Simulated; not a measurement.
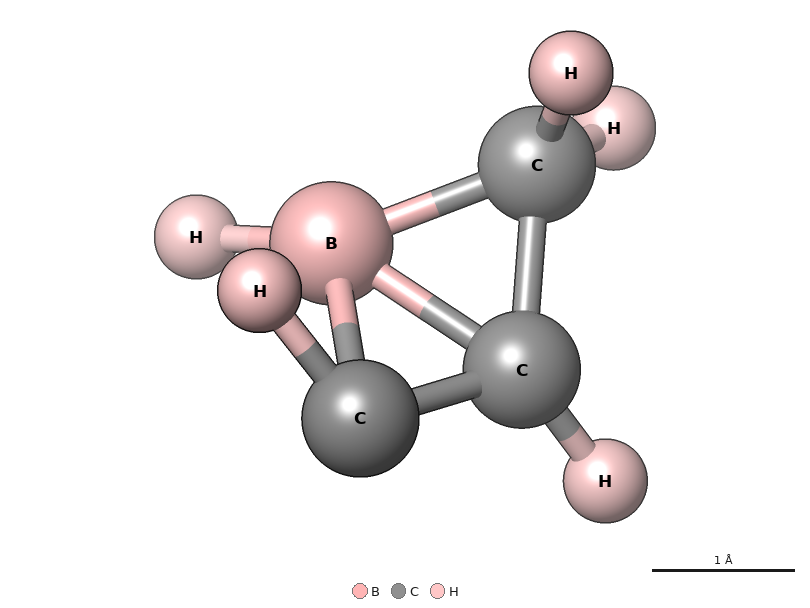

Distant atoms are faded towards the background colour. Computed geometry: PBE0-D4/def2-TZVP optimisation. No frequency run is at hand to confirm it as a minimum. Masses are those of the most abundant isotopes; constants are for the rigid equilibrium geometry.

### What kind of rotor is it, and what are its rotational constants in MHz?

An asymmetric top (C1): A = 17695, B = 10387, C = 7674 MHz. Ray's parameter κ is −0.46, nearer the prolate limit.

The PBE0-D4/def2-TZVP run behind this (9 atoms in its input) needed 90 s on 2 threads of Arm Neoverse V1. The host was shared, so the time is rough. The program was a development build.
